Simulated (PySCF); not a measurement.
**C₉H₁₈: NMR shifts in solvents**

Aim: compute the NMR shifts of C₉H₁₈ (`CC(C)C1CCCCC1`), and see what a dielectric continuum does where one was used.

The runs use PySCF 2.14.0, with density-fitted response routines of our own; the level of theory stands in each step. All values are computed, except where a source is named. Atoms are numbered from 0 throughout.

## (1) Starting geometry

27 atoms, charge 0, multiplicity 1; geometry from: GFN2-xTB. The atoms were then displaced at random by about 0.01 Å, so the start is not that level's minimum.

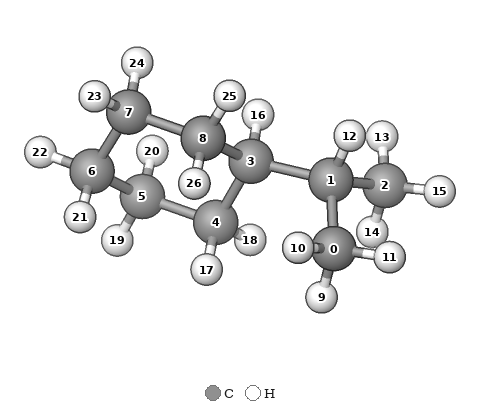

The starting geometry (carbon grey, hydrogen white), atoms numbered.

## (2) Relaxing the molecule at PBE0-D3(BJ)/def2-SVP

Job settings and geometry (Å):

```
{"job": {"xc": "PBE0", "basis": "def2-SVP", "d3": "d3bj", "grid": 1, "shake": 0.01, "kind": "geom"}, "charge": 0, "multiplicity": 1}
C     -1.939250     1.301360     0.828060
C     -1.700050    -0.142790     0.482670
C     -2.690280    -0.598340    -0.608570
C     -0.200760    -0.426890     0.082590
C      0.279740     0.424920    -1.078250
C      1.677870    -0.016190    -1.480020
C      2.654220     0.077430    -0.298650
C      2.145800    -0.733510     0.876100
C      0.722960    -0.285270     1.291350
H     -1.844330     1.953180    -0.044810
H     -1.295810     1.677550     1.609180
H     -2.974160     1.442160     1.191090
H     -1.924720    -0.722580     1.375130
H     -2.503320    -1.629750    -0.867540
H     -2.580730     0.008830    -1.491050
H     -3.694870    -0.500000    -0.234840
H     -0.199510    -1.465590    -0.241470
H      0.314810     1.482890    -0.751390
H     -0.389580     0.349860    -1.923440
H      2.018240     0.600850    -2.300350
H      1.622990    -1.055680    -1.834950
H      2.745480     1.105630    -0.008320
H      3.642430    -0.261550    -0.616190
H      2.800690    -0.623980     1.726370
H      2.126320    -1.808510     0.611120
H      0.355650    -0.876360     2.111740
H      0.759410     0.733550     1.613390
```

Launch:

```bash
> OMP_NUM_THREADS=1 python probes_run.py task.json out
```

This one command runs all jobs of the session in turn.

The log of the run:

```text
step   0  E = -353.14945313  max force = 0.034434
step   1  E = -353.15761442  max force = 0.006491
step   2  E = -353.15779495  max force = 0.001171
step   3  E = -353.15780729  max force = 0.000302
optimisation converged
```

It took 2.8 min on 1 thread of Arm Neoverse N1, shared host; peak memory 0.91 GiB.

The steps of the relaxation:

```
step  energy from step 0 (eV)  largest force component (eV/Å)
   0                   0.0000                          1.7707
   1                  -0.2221                          0.3338
   2                  -0.2270                          0.0602
   3                  -0.2273                          0.0155
```

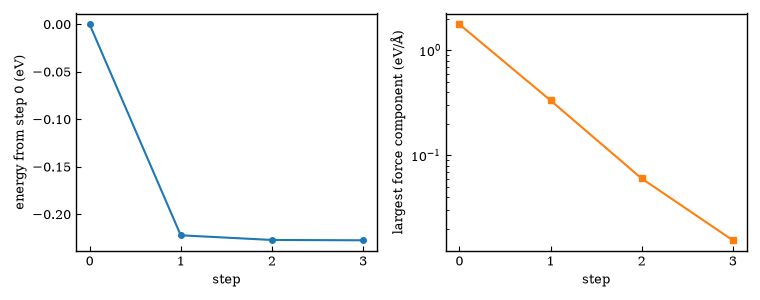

Energy and force, step by step.

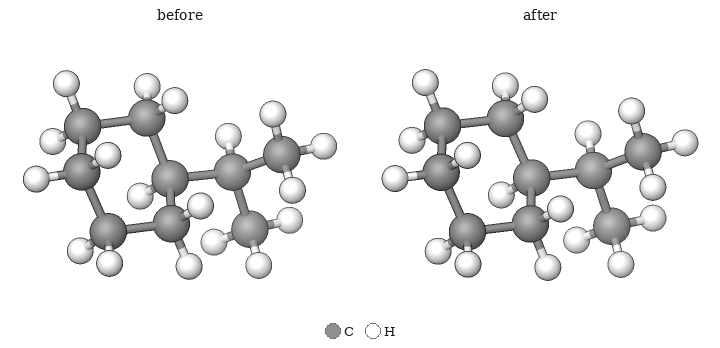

Before and after, at one scale.

Distances of close pairs at the start and the end, largest changes first:

```
  bond  before (Å)  after (Å)  change (Å)
 C1–C3       1.578      1.541      -0.036
C8–H26       1.069      1.105      +0.036
C6–H21       1.072      1.105      +0.033
C8–H25       1.076      1.103      +0.027
C2–H14       1.077      1.102      +0.025
C2–H15       1.076      1.101      +0.025
 C7–C8       1.548      1.525      -0.024
C7–H23       1.079      1.102      +0.023
```

The next job starts from the end point, and lists it.

```
                         at the end point                value
  point group (found at 0.08 Å tolerance)                   C1
rotational constants (GHz, main isotopes)  2.843, 1.013, 0.906
                        dipole moment (D)                 0.04
```

## (3) Nuclear shieldings: PBE0/pcSseg-1 in chloroform

Job settings and geometry (Å):

```
{"job": {"kind": "nmr", "xc": "PBE0", "basis": "pcSseg-1", "solvent": "chloroform", "pop": true}, "charge": 0, "multiplicity": 1}
C     -2.041555     1.537512     0.540724
C     -1.815600     0.073188     0.173568
C     -2.818977    -0.374523    -0.885081
C     -0.364830    -0.252320    -0.232700
C      0.155550     0.559322    -1.422070
C      1.565872     0.137185    -1.822654
C      2.533238     0.229640    -0.648079
C      2.025386    -0.567313     0.548246
C      0.613268    -0.144890     0.939328
H     -1.915573     2.197174    -0.332602
H     -1.349729     1.881800     1.323930
H     -3.065434     1.689121     0.916839
H     -2.012721    -0.525834     1.082117
H     -2.674677    -1.432516    -1.154806
H     -2.727993     0.220739    -1.807725
H     -3.852706    -0.257733    -0.524679
H     -0.365608    -1.314624    -0.546909
H      0.165986     1.631334    -1.155411
H     -0.524663     0.460914    -2.283114
H      1.923202     0.752898    -2.664035
H      1.541262    -0.904730    -2.190762
H      2.645055     1.289369    -0.354887
H      3.536635    -0.116287    -0.945492
H      2.709220    -0.453585     1.405021
H      2.024866    -1.642805     0.293330
H      0.250517    -0.753269     1.784828
H      0.640182     0.898994     1.299859
```

Level: GIAO PBE0/pcSseg-1 NMR shielding, non-relativistic, IEF-PCM chloroform.

The log of the run:

```text
coarse grid: 20936 points
cycle   1  E = -353.2068844535  dE =  7.686e-01  |g| = 4.897e-01  |ddm| = 4.390e+00
cycle   2  E = -353.1879092252  dE =  1.898e-02  |g| = 5.749e-01  |ddm| = 1.003e+00
cycle   3  E = -353.2752976365  dE = -8.739e-02  |g| = 4.313e-02  |ddm| = 5.633e-01
cycle   4  E = -353.2756161449  dE = -3.185e-04  |g| = 1.993e-02  |ddm| = 5.904e-02
cycle   5  E = -353.2757038786  dE = -8.773e-05  |g| = 5.964e-03  |ddm| = 2.161e-02
cycle   6  E = -353.2757125270  dE = -8.648e-06  |g| = 5.402e-04  |ddm| = 5.375e-03
final grid: 197568 points
cycle   7  E = -353.3342157350  dE = -8.889e-05  |g| = 1.068e-02  |ddm| = 4.977e-02
cycle   8  E = -353.3342029540  dE =  1.278e-05  |g| = 1.287e-02  |ddm| = 2.195e-02
cycle   9  E = -353.3342462495  dE = -4.330e-05  |g| = 6.748e-04  |ddm| = 1.203e-02
cycle  10  E = -353.3342463366  dE = -8.706e-08  |g| = 2.689e-04  |ddm| = 9.495e-04
cycle  11  E = -353.3342463533  dE = -1.667e-08  |g| = 6.632e-05  |ddm| = 2.651e-04
cycle  12  E = -353.3342463543  dE = -1.051e-09  |g| = 8.441e-06  |ddm| = 7.047e-05
cycle  13  E = -353.3342463543  dE = -1.580e-11  |g| = 2.692e-06  |ddm| = 8.215e-06
converged SCF energy = -353.3342463543

GIAO shielding tensors (ppm)
atom      isotropic    diamagn.    paramagn.     s11        s22        s33       span
  0 C      168.324     247.722     -79.398    158.819    160.300    185.853     27.034
  1 C      149.473     244.233     -94.760    137.117    148.467    162.834     25.717
  2 C      161.564     246.434     -84.870    138.625    158.617    187.452     48.827
  3 C      139.582     249.485    -109.904    123.774    136.905    158.065     34.291
  4 C      158.382     248.410     -90.029    155.211    157.794    162.140      6.929
  5 C      155.738     246.320     -90.581    151.938    156.234    159.042      7.104
  6 C      155.600     247.002     -91.402    151.764    156.879    158.156      6.391
  7 C      155.314     246.434     -91.121    152.195    154.969    158.776      6.581
  8 C      150.038     247.548     -97.510    139.422    152.060    158.631     19.209
  9 H       30.682      30.939      -0.257     26.381     30.087     35.578      9.197
 10 H       30.219      31.211      -0.991     24.590     30.008     36.060     11.469
 11 H       30.559      29.153       1.406     26.011     27.904     37.763     11.752
 12 H       29.996      33.121      -3.124     26.303     28.667     35.019      8.716
 13 H       30.399      30.165       0.235     25.768     28.291     37.139     11.371
 14 H       30.228      30.352      -0.124     26.019     29.750     34.915      8.895
 15 H       30.259      28.423       1.836     25.693     27.703     37.382     11.690
 16 H       30.393      35.593      -5.200     26.258     31.158     33.765      7.508
 17 H       30.481      33.001      -2.520     25.529     31.237     34.677      9.148
 18 H       29.817      32.764      -2.947     23.496     30.721     35.234     11.738
 19 H       29.610      28.834       0.776     24.375     27.638     36.817     12.442
 20 H       30.153      30.566      -0.414     26.069     28.350     36.038      9.969
 21 H       30.202      29.912       0.291     26.892     27.730     35.985      9.093
 22 H       29.730      28.048       1.682     24.827     27.277     37.086     12.258
 23 H       29.615      29.374       0.241     24.508     27.415     36.922     12.414
 24 H       30.021      30.875      -0.854     26.164     28.040     35.860      9.696
 25 H       30.013      32.653      -2.640     24.746     29.562     35.731     10.986
 26 H       30.074      32.983      -2.909     25.345     30.906     33.972      8.627
```

Run time: 100 s. Hardware: 1 thread of Arm Neoverse N1, shared host; peak memory 1.3 GiB.

Shifts follow as δ = σ(reference) − σ, with reference shieldings (ppm) from runs at the same level and on the same kind of geometry: 1H TMS 31.25, 13C TMS 185.2. The references are single molecules in the same continuum. Atoms listed in one row are averaged.

```
                      atoms                       environment  σ (ppm)  δ (ppm)
                         C3                  sp3 CH in a ring    139.6     45.6
                         C1                            sp3 CH    149.5     35.7
                     C4, C8                 sp3 CH2 in a ring    154.2     31.0
                     C5, C7                 sp3 CH2 in a ring    155.5     29.6
                         C6                 sp3 CH2 in a ring    155.6     29.6
                     C0, C2                     methyl carbon    164.9     20.2
                   H19, H23  hydrogen on an sp3 CH2 in a ring    29.61     1.63
                        H22  hydrogen on an sp3 CH2 in a ring    29.73     1.52
                   H18, H25  hydrogen on an sp3 CH2 in a ring    29.92     1.33
                        H12             hydrogen on an sp3 CH    30.00     1.25
                   H20, H24  hydrogen on an sp3 CH2 in a ring    30.09     1.16
                        H21  hydrogen on an sp3 CH2 in a ring    30.20     1.04
                   H17, H26  hydrogen on an sp3 CH2 in a ring    30.28     0.97
H9, H10, H11, H13, H14, H15       hydrogen on a methyl carbon    30.39     0.86
                        H16   hydrogen on an sp3 CH in a ring    30.39     0.85
```

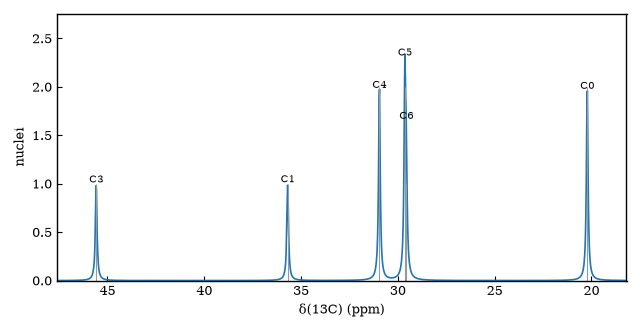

13C lines at the computed shifts, without couplings. Lines are broadened to a width of 0.10 ppm (Lorentzian).

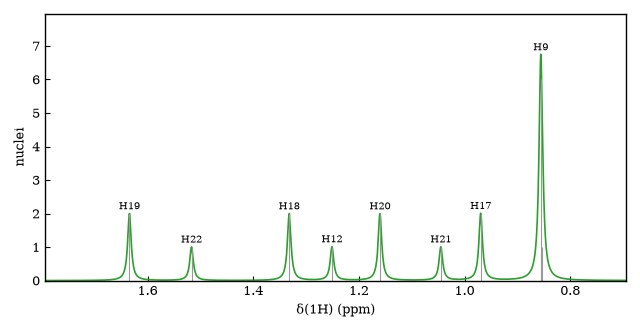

1H lines at the computed shifts, without couplings. Lines are broadened to a width of 0.01 ppm (Lorentzian).

Charges from the same density, by scheme (e):

```
 atoms  Mulliken    IAO  Hirshfeld  ESP fit
C0, C2     -0.23  -0.41      -0.12    -0.49
    C1     -0.31  -0.09      -0.02     0.26
    C3     -0.32  -0.10      -0.02     0.10
C4, C8     -0.17  -0.25      -0.07    -0.15
C5, C7     -0.20  -0.25      -0.07    -0.07
    C6     -0.23  -0.25      -0.07    -0.04
```

Mulliken charges:

C0 -0.24; C1 -0.31; C2 -0.22; C3 -0.32; C4 -0.17; C5 -0.21; C6 -0.23; C7 -0.20; C8 -0.16; H9 0.11; H10 0.12; H11 0.12; H12 0.11; H13 0.11; H14 0.11; H15 0.12; H16 0.11; H17 0.11; H18 0.12; H19 0.12; H20 0.11; H21 0.11; H22 0.12; H23 0.12; H24 0.11; H25 0.12; H26 0.12

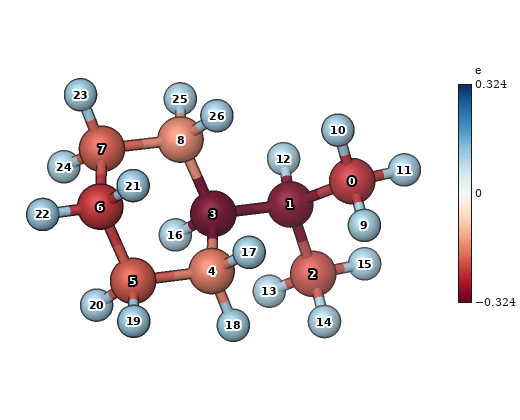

Mulliken charges, as colours on the atoms.

Mayer bond orders: C0–C1 1.02, C1–C2 1.04, C1–C3 1.02, C3–C4 0.98, C4–C5 1.05, C5–C6 1.04, C6–C7 1.04, C7–C8 1.05, C8–C3 1.01.

Ring of atoms C3, C4, C5, C6, C7, C8: NICS(0) -2.7, NICS(1) -2.5, NICS(1)zz 3.0 ppm (means of both faces).

## (4) Nuclear shieldings: PBE0/pcSseg-1 in dichloromethane

Settings changed since step 3:

```diff
@@ -1,2 +1,2 @@
-{"job": {"kind": "nmr", "xc": "PBE0", "basis": "pcSseg-1", "solvent": "chloroform", "pop": true}, "charge": 0, "multiplicity": 1}
+{"job": {"kind": "nmr", "xc": "PBE0", "basis": "pcSseg-1", "solvent": "dichloromethane", "pop": false}, "charge": 0, "multiplicity": 1}
 C     -2.041555     1.537512     0.540724
```

Level: GIAO PBE0/pcSseg-1 NMR shielding, non-relativistic, IEF-PCM dichloromethane.

The log of the run:

```text
coarse grid: 20936 points
cycle   1  E = -353.2073997624  dE =  7.682e-01  |g| = 4.884e-01  |ddm| = 4.390e+00
cycle   2  E = -353.1894189381  dE =  1.798e-02  |g| = 5.703e-01  |ddm| = 9.942e-01
cycle   3  E = -353.2754848581  dE = -8.607e-02  |g| = 4.197e-02  |ddm| = 5.552e-01
cycle   4  E = -353.2757846205  dE = -2.998e-04  |g| = 1.954e-02  |ddm| = 5.670e-02
cycle   5  E = -353.2758689185  dE = -8.430e-05  |g| = 5.861e-03  |ddm| = 2.105e-02
cycle   6  E = -353.2758772800  dE = -8.362e-06  |g| = 5.183e-04  |ddm| = 5.224e-03
final grid: 197568 points
cycle   7  E = -353.3343779107  dE = -8.901e-05  |g| = 1.067e-02  |ddm| = 4.975e-02
cycle   8  E = -353.3343655383  dE =  1.237e-05  |g| = 1.280e-02  |ddm| = 2.190e-02
cycle   9  E = -353.3344083825  dE = -4.284e-05  |g| = 6.516e-04  |ddm| = 1.190e-02
cycle  10  E = -353.3344084626  dE = -8.014e-08  |g| = 2.657e-04  |ddm| = 9.072e-04
cycle  11  E = -353.3344084789  dE = -1.630e-08  |g| = 6.581e-05  |ddm| = 2.614e-04
cycle  12  E = -353.3344084799  dE = -1.037e-09  |g| = 8.121e-06  |ddm| = 6.973e-05
cycle  13  E = -353.3344084799  dE = -1.342e-11  |g| = 2.673e-06  |ddm| = 7.819e-06
converged SCF energy = -353.3344084799

GIAO shielding tensors (ppm)
atom      isotropic    diamagn.    paramagn.     s11        s22        s33       span
  0 C      168.425     247.773     -79.348    158.905    160.395    185.974     27.069
  1 C      149.502     244.217     -94.715    137.148    148.473    162.884     25.735
  2 C      161.677     246.495     -84.818    138.729    158.718    187.582     48.853
  3 C      139.618     249.478    -109.860    123.819    136.939    158.096     34.277
  4 C      158.438     248.432     -89.994    155.269    157.870    162.175      6.906
  5 C      155.804     246.357     -90.553    151.998    156.271    159.143      7.144
  6 C      155.673     247.029     -91.356    151.833    156.981    158.204      6.371
  7 C      155.382     246.469     -91.087    152.257    155.011    158.877      6.620
  8 C      150.112     247.581     -97.469    139.480    152.128    158.729     19.249
  9 H       30.679      30.945      -0.266     26.375     30.085     35.578      9.203
 10 H       30.215      31.217      -1.001     24.582     30.004     36.060     11.478
 11 H       30.558      29.154       1.404     26.006     27.902     37.766     11.760
 12 H       29.992      33.120      -3.128     26.298     28.661     35.017      8.718
 13 H       30.397      30.172       0.225     25.761     28.289     37.141     11.380
 14 H       30.224      30.357      -0.133     26.012     29.747     34.913      8.901
 15 H       30.258      28.426       1.833     25.687     27.702     37.386     11.699
 16 H       30.386      35.590      -5.204     26.248     31.149     33.760      7.512
 17 H       30.474      33.002      -2.528     25.520     31.230     34.673      9.152
 18 H       29.813      32.765      -2.952     23.489     30.716     35.234     11.746
 19 H       29.610      28.838       0.772     24.372     27.637     36.820     12.448
 20 H       30.149      30.573      -0.424     26.065     28.346     36.035      9.970
 21 H       30.197      29.914       0.283     26.887     27.723     35.981      9.095
 22 H       29.730      28.049       1.681     24.825     27.276     37.089     12.265
 23 H       29.615      29.377       0.238     24.505     27.414     36.926     12.420
 24 H       30.017      30.880      -0.863     26.160     28.035     35.857      9.697
 25 H       30.012      32.657      -2.645     24.741     29.561     35.734     10.992
 26 H       30.065      32.981      -2.916     25.335     30.895     33.966      8.631
```

Wall time 93 s (1 thread of Arm Neoverse N1, shared host); peak memory 1.3 GiB.

Key values: δ C3 45.7, C1 35.8, C4 31.0, C5 29.7, H19 1.63, H22 1.51 ppm (means over like atoms).

## (5) NMR shieldings: WP04/pcSseg-1 in chloroform

Settings changed since step 4:

```diff
@@ -1,2 +1,2 @@
-{"job": {"kind": "nmr", "xc": "PBE0", "basis": "pcSseg-1", "solvent": "dichloromethane", "pop": false}, "charge": 0, "multiplicity": 1}
+{"job": {"kind": "nmr", "xc": "WP04", "basis": "pcSseg-1", "solvent": "chloroform", "pop": false}, "charge": 0, "multiplicity": 1}
 C     -2.041555     1.537512     0.540724
```

With the program's defaults for keys left out, this is: GIAO WP04/pcSseg-1 NMR shielding, non-relativistic, IEF-PCM chloroform.

The log of the run:

```text
coarse grid: 20936 points
cycle   1  E = -362.9304466517  dE =  5.196e-01  |g| = 8.303e-01  |ddm| = 4.555e+00
cycle   2  E = -362.7983106054  dE =  1.321e-01  |g| = 1.088e+00  |ddm| = 1.711e+00
cycle   3  E = -363.1177539042  dE = -3.194e-01  |g| = 8.194e-02  |ddm| = 1.079e+00
cycle   4  E = -363.1190400805  dE = -1.286e-03  |g| = 3.239e-02  |ddm| = 1.099e-01
cycle   5  E = -363.1192710014  dE = -2.309e-04  |g| = 1.034e-02  |ddm| = 3.231e-02
cycle   6  E = -363.1192969163  dE = -2.591e-05  |g| = 1.171e-03  |ddm| = 9.129e-03
cycle   7  E = -363.1192971847  dE = -2.685e-07  |g| = 5.048e-04  |ddm| = 1.233e-03
final grid: 197568 points
cycle   8  E = -363.2078378307  dE = -1.362e-04  |g| = 1.106e-02  |ddm| = 5.993e-02
cycle   9  E = -363.2078142363  dE =  2.359e-05  |g| = 1.459e-02  |ddm| = 2.241e-02
cycle  10  E = -363.2078702982  dE = -5.606e-05  |g| = 7.691e-04  |ddm| = 1.310e-02
cycle  11  E = -363.2078704073  dE = -1.092e-07  |g| = 3.473e-04  |ddm| = 1.098e-03
cycle  12  E = -363.2078704350  dE = -2.766e-08  |g| = 8.882e-05  |ddm| = 3.248e-04
cycle  13  E = -363.2078704369  dE = -1.898e-09  |g| = 1.058e-05  |ddm| = 8.176e-05
cycle  14  E = -363.2078704369  dE = -2.126e-11  |g| = 3.568e-06  |ddm| = 1.021e-05
converged SCF energy = -363.2078704369

GIAO shielding tensors (ppm)
atom      isotropic    diamagn.    paramagn.     s11        s22        s33       span
  0 C      154.650     249.106     -94.456    145.417    146.982    171.550     26.133
  1 C      134.808     247.572    -112.764    124.342    132.475    147.607     23.265
  2 C      148.919     247.391     -98.472    128.231    145.567    172.959     44.728
  3 C      126.467     253.925    -127.458    113.472    123.823    142.107     28.635
  4 C      144.222     252.323    -108.100    141.228    144.390    147.050      5.822
  5 C      142.253     249.331    -107.078    138.898    140.467    147.396      8.498
  6 C      142.416     249.413    -106.997    139.024    142.476    145.749      6.726
  7 C      141.978     249.658    -107.680    138.781    140.006    147.147      8.366
  8 C      137.428     251.861    -114.433    126.309    138.761    147.213     20.904
  9 H       30.907      32.180      -1.273     27.028     30.336     35.358      8.330
 10 H       30.541      33.117      -2.577     25.428     30.414     35.780     10.353
 11 H       30.867      28.714       2.153     26.706     28.426     37.470     10.764
 12 H       30.333      34.402      -4.069     26.911     29.314     34.774      7.863
 13 H       30.715      31.220      -0.505     26.489     28.851     36.804     10.315
 14 H       30.554      31.223      -0.670     26.684     30.087     34.890      8.206
 15 H       30.624      27.739       2.885     26.448     28.254     37.170     10.722
 16 H       30.634      38.251      -7.616     26.821     31.516     33.565      6.744
 17 H       30.719      35.560      -4.842     26.193     31.459     34.503      8.310
 18 H       30.201      34.139      -3.939     24.407     31.104     35.092     10.685
 19 H       30.067      28.616       1.452     25.301     28.240     36.661     11.360
 20 H       30.495      32.000      -1.505     26.803     28.805     35.876      9.074
 21 H       30.531      31.353      -0.822     27.544     28.203     35.845      8.301
 22 H       30.161      27.262       2.899     25.676     27.903     36.903     11.227
 23 H       30.070      29.586       0.484     25.412     28.045     36.752     11.340
 24 H       30.394      32.456      -2.062     26.893     28.527     35.761      8.868
 25 H       30.388      34.412      -4.024     25.506     30.073     35.584     10.078
 26 H       30.388      35.738      -5.351     25.979     31.191     33.993      8.015
```

Run time: 94 s. Hardware: 1 thread of Arm Neoverse N1, shared host; peak memory 1.2 GiB.

Key values: δ C3 46.6, C1 38.3, C4 32.3, C5 31.0, H19 1.48, H22 1.39 ppm (means over like atoms).

(Part 1 of 2 ends here.)
